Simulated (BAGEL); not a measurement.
**triplet C2H4FGa at 3 levels**

Aim: a comparison of 3 runs (UHF/3-21G, ROHF/6-31G*, ROHF/cc-pVDZ) of triplet C2H4FGa. 

The calculation is run with BAGEL 1.2.2.

4 further runs of the same task are left out: 2 that didn't finish, 2 set aside as unsound or not needed.

### 1 The structure to begin with

C2H4FGa has 8 atoms, charge 0, and is taken as a triplet. As SMILES of the parent species, `C=[CH][GaH][F]`. The coordinates come from a PBE0-D4/def2-TZVP relaxation. That shape belongs to the parent species and isn't relaxed for this state.

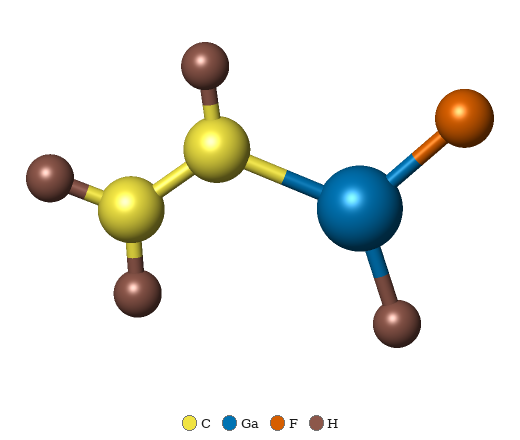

Viewed from a chosen angle; carbon yellow, gallium blue, fluorine orange, hydrogen brown.

### 2 The energy at UHF/3-21G (density fitting with qzvpp-jkfit) (run 1)

job.json

```json
{ "bagel" : [

{
  "title" : "molecule",
  "basis" : "3-21g",
  "df_basis" : "qzvpp-jkfit",
  "angstrom" : true,
  "geometry" : [
    { "atom" : "C", "xyz" : [      -0.837100,       1.175400,       0.060900 ] },
    { "atom" : "C", "xyz" : [       0.342600,       0.569500,      -0.065000 ] },
    { "atom" : "Ga", "xyz" : [       0.481700,      -1.360200,      -0.007600 ] },
    { "atom" : "F", "xyz" : [       2.110500,      -2.006100,      -0.199600 ] },
    { "atom" : "H", "xyz" : [      -1.762100,       0.620500,       0.200100 ] },
    { "atom" : "H", "xyz" : [      -0.941100,       2.257800,       0.031600 ] },
    { "atom" : "H", "xyz" : [       1.232300,       1.179600,      -0.202300 ] },
    { "atom" : "H", "xyz" : [      -0.626900,      -2.436700,       0.182000 ] }
  ]
},

{
  "title" : "uhf",
  "nopen" : 2
},

{
  "title" : "print",
  "file" : "orbitals.molden",
  "orbitals" : true
}

]}
```

On the command line:

```sh
BAGEL_NUM_THREADS=1 BAGEL job.json > job.out
```

The program printed:

```text
* using 1 threads per process

  ===============================================================
  ===============================================================

  *** Geometry ***

  { "atom" : "C", "xyz" : [     -1.581890,      2.221184,      0.115084 ] },
  { "atom" : "C", "xyz" : [      0.647420,      1.076199,     -0.122832 ] },
  { "atom" : "Ga", "xyz" : [      0.910281,     -2.570405,     -0.014362 ] },
  { "atom" : "F", "xyz" : [      3.988267,     -3.790980,     -0.377189 ] },
  { "atom" : "H", "xyz" : [     -3.329886,      1.172575,      0.378134 ] },
  { "atom" : "H", "xyz" : [     -1.778421,      4.266624,      0.059715 ] },
  { "atom" : "H", "xyz" : [      2.328710,      2.229121,     -0.382292 ] },
  { "atom" : "H", "xyz" : [     -1.184669,     -4.604696,      0.343930 ] },

  Number of auxiliary basis functions:      565

  Since a DF basis is specified, we compute 2- and 3-index integrals:
    o Being stored without compression. Storage requirement is 0.015 GB

  Number of basis functions:       57
  Number of electrons      :       56

    * METHOD: MOLECULE                             0.28

  *** Open-shell HF ***

  === Nuclear Repulsion ===
   246.7544506009

      * DIIS with orbital gradients will be used.

  === UHF iteration (3-21g) ===
      0      -2090.00884812          0.04840312           0.13
      1      -2090.14749867          0.02872839           0.13
      2      -2090.18721227          0.01718241           0.13
      3      -2090.20599586          0.00232186           0.13
      4      -2090.20863625          0.00135464           0.13
      5      -2090.20972108          0.00065223           0.13
      6      -2090.21030374          0.00022149           0.13
      7      -2090.21041436          0.00013865           0.13
      8      -2090.21046734          0.00009578           0.13
      9      -2090.21049232          0.00007595           0.13
[... 27 lines of this table left out ...]
     37      -2090.21050473          0.00000001           0.13
     38      -2090.21050473          0.00000001           0.13
     39      -2090.21050473          0.00000001           0.13
     40      -2090.21050473          0.00000001           0.13
    * SCF iteration converged.

    * S^2 (UHF) is 2.0465

    * Permanent dipole moment:
           (    0.921268,    -0.847469,    -0.089365) a.u.

    * METHOD: UHF                                  5.53

    * METHOD: PRINT                                0.01

  ===============================================================
```

Wall time 6 s (1 thread of Arm Neoverse V1, shared host); peak memory 0.1 GiB.

### 3 The energy at ROHF/6-31G(d) (density fitting with qzvpp-jkfit, spherical functions) (run 2)

input.json

```json
{ "bagel": [

{
  "title": "molecule",
  "basis": "6-31gs.json",
  "df_basis": "qzvpp-jkfit",
  "angstrom": true,
  "geometry": [
    { "atom": "C", "xyz": [   -0.837100,    1.175400,    0.060900 ] },
    { "atom": "C", "xyz": [    0.342600,    0.569500,   -0.065000 ] },
    { "atom": "Ga", "xyz": [    0.481700,   -1.360200,   -0.007600 ] },
    { "atom": "F", "xyz": [    2.110500,   -2.006100,   -0.199600 ] },
    { "atom": "H", "xyz": [   -1.762100,    0.620500,    0.200100 ] },
    { "atom": "H", "xyz": [   -0.941100,    2.257800,    0.031600 ] },
    { "atom": "H", "xyz": [    1.232300,    1.179600,   -0.202300 ] },
    { "atom": "H", "xyz": [   -0.626900,   -2.436700,    0.182000 ] }
  ]
},
{ "title": "rohf", "nopen": 2 },
{ "title": "print", "file": "orbitals.molden", "orbitals": true }

]}
```

The basis set 6-31G* is read from a file made from the Basis Set Exchange's data (not shown).

On the command line:

```sh
BAGEL_NUM_THREADS=1 BAGEL input.json > input.out
```

The program printed:

```text
* using 1 threads per process

  ===============================================================
  ===============================================================

  *** Geometry ***

  { "atom" : "C", "xyz" : [     -1.581890,      2.221184,      0.115084 ] },
  { "atom" : "C", "xyz" : [      0.647420,      1.076199,     -0.122832 ] },
  { "atom" : "Ga", "xyz" : [      0.910281,     -2.570405,     -0.014362 ] },
  { "atom" : "F", "xyz" : [      3.988267,     -3.790980,     -0.377189 ] },
  { "atom" : "H", "xyz" : [     -3.329886,      1.172575,      0.378134 ] },
  { "atom" : "H", "xyz" : [     -1.778421,      4.266624,      0.059715 ] },
  { "atom" : "H", "xyz" : [      2.328710,      2.229121,     -0.382292 ] },
  { "atom" : "H", "xyz" : [     -1.184669,     -4.604696,      0.343930 ] },

  Number of auxiliary basis functions:      565

  Since a DF basis is specified, we compute 2- and 3-index integrals:
    o Being stored without compression. Storage requirement is 0.030 GB

  Number of basis functions:       82
  Number of electrons      :       56

    * METHOD: MOLECULE                             0.37

  *** Open-shell HF ***

  === Nuclear Repulsion ===
   246.7544506009

      * DIIS with orbital gradients will be used.

  === ROHF iteration (6-31gs.json) ===
      0      -2099.97311155          0.04267522           0.20
      1      -2100.14122984          0.03004751           0.20
      2      -2100.21258965          0.01997404           0.20
      3      -2100.26203734          0.00257570           0.20
      4      -2100.26516794          0.00167642           0.20
      5      -2100.26680963          0.00062456           0.20
      6      -2100.26724183          0.00021037           0.20
      7      -2100.26738259          0.00014205           0.20
      8      -2100.26739973          0.00008672           0.20
      9      -2100.26741928          0.00007150           0.20
[... 37 lines of this table left out ...]
     47      -2100.26742108          0.00000002           0.20
     48      -2100.26742108          0.00000001           0.20
     49      -2100.26742108          0.00000001           0.20
     50      -2100.26742108          0.00000001           0.20
    * SCF iteration converged.

    * S^2 (ROHF) is 2.0000

    * Permanent dipole moment:
           (    0.814754,    -0.734356,    -0.080073) a.u.

    * METHOD: ROHF                                10.59

    * METHOD: PRINT                                0.02

  ===============================================================
```

Wall time 11 s (1 thread of Arm Neoverse V1, shared host); peak memory 0.14 GiB.

### 4 A single-point energy at ROHF/cc-pVDZ (density fitting with qzvpp-jkfit) (run 3)

Edit job.json of step 2 so:

```diff
@@ -4,3 +4,3 @@
   "title" : "molecule",
-  "basis" : "3-21g",
+  "basis" : "cc-pvdz.json",
   "df_basis" : "qzvpp-jkfit",
@@ -20,3 +20,4 @@
 {
-  "title" : "uhf",
+  "title" : "rohf",
+  "charge" : 0,
   "nopen" : 2
```

The basis set cc-pVDZ is read from a file made from the Basis Set Exchange's data (not shown).

On the command line:

```sh
BAGEL_NUM_THREADS=1 BAGEL job.json > job.out
```

The program printed:

```text
* using 1 threads per process

  ===============================================================
  ===============================================================

  *** Geometry ***

  { "atom" : "C", "xyz" : [     -1.581890,      2.221184,      0.115084 ] },
  { "atom" : "C", "xyz" : [      0.647420,      1.076199,     -0.122832 ] },
  { "atom" : "Ga", "xyz" : [      0.910281,     -2.570405,     -0.014362 ] },
  { "atom" : "F", "xyz" : [      3.988267,     -3.790980,     -0.377189 ] },
  { "atom" : "H", "xyz" : [     -3.329886,      1.172575,      0.378134 ] },
  { "atom" : "H", "xyz" : [     -1.778421,      4.266624,      0.059715 ] },
  { "atom" : "H", "xyz" : [      2.328710,      2.229121,     -0.382292 ] },
  { "atom" : "H", "xyz" : [     -1.184669,     -4.604696,      0.343930 ] },

  Number of auxiliary basis functions:      565

  Since a DF basis is specified, we compute 2- and 3-index integrals:
    o Being stored without compression. Storage requirement is 0.036 GB

  Number of basis functions:       89
  Number of electrons      :       56

    * METHOD: MOLECULE                             0.37

  *** Open-shell HF ***

  === Nuclear Repulsion ===
   246.7544506009

      * DIIS with orbital gradients will be used.

  === ROHF iteration (cc-pvdz.json) ===
      0      -2100.25022991          0.03349240           0.23
      1      -2100.42147873          0.02244557           0.22
      2      -2100.48943756          0.01303297           0.22
      3      -2100.53174584          0.00225018           0.22
      4      -2100.53504054          0.00128654           0.22
      5      -2100.53625542          0.00056114           0.22
      6      -2100.53667485          0.00019835           0.22
      7      -2100.53684219          0.00013161           0.22
      8      -2100.53688537          0.00008154           0.22
      9      -2100.53690000          0.00007459           0.22
[... 28 lines of this table left out ...]
     38      -2100.53689836          0.00000008           0.21
     39      -2100.53689839          0.00000005           0.22
     40      -2100.53689838          0.00000002           0.22
     41      -2100.53689838          0.00000001           0.21
    * SCF iteration converged.

    * S^2 (ROHF) is 2.0000

    * Permanent dipole moment:
           (    0.837848,    -0.651813,    -0.086444) a.u.

    * METHOD: ROHF                                 9.55

    * METHOD: PRINT                                0.02

  ===============================================================
```

Wall time 10 s (1 thread of Arm Neoverse V1, shared host); peak memory 0.15 GiB.

### 5 Overview of the runs

| run | level | energy (Eh) | dipole moment (D) | ⟨S²⟩ | wall time |
| --- | --- | --- | --- | --- | --- |
| 1 | UHF/3-21G (density fitting with qzvpp-jkfit) | -2090.210505 | 3.19 | 2.046 | 6 s |
| 2 | ROHF/6-31G* (density fitting with qzvpp-jkfit, spherical functions) | -2100.267421 | 2.80 | 2.000 | 11 s |
| 3 | ROHF/cc-pVDZ (density fitting with qzvpp-jkfit) | -2100.536898 | 2.71 | 2.000 | 10 s |

### 6 Summary of results

| quantity | value |
| --- | --- |
| run 3: total energy | -2100.53690 Eh |
| run 3: dipole moment | 2.71 D |
| run 3: ⟨S²⟩ | 2.000 |

In words: The dipole moment (its size) runs from 2.71 D (ROHF/cc-pVDZ) to 3.19 D (UHF/3-21G). The two ends differ in method and basis. All runs together took 27 s, the longest 11 s.
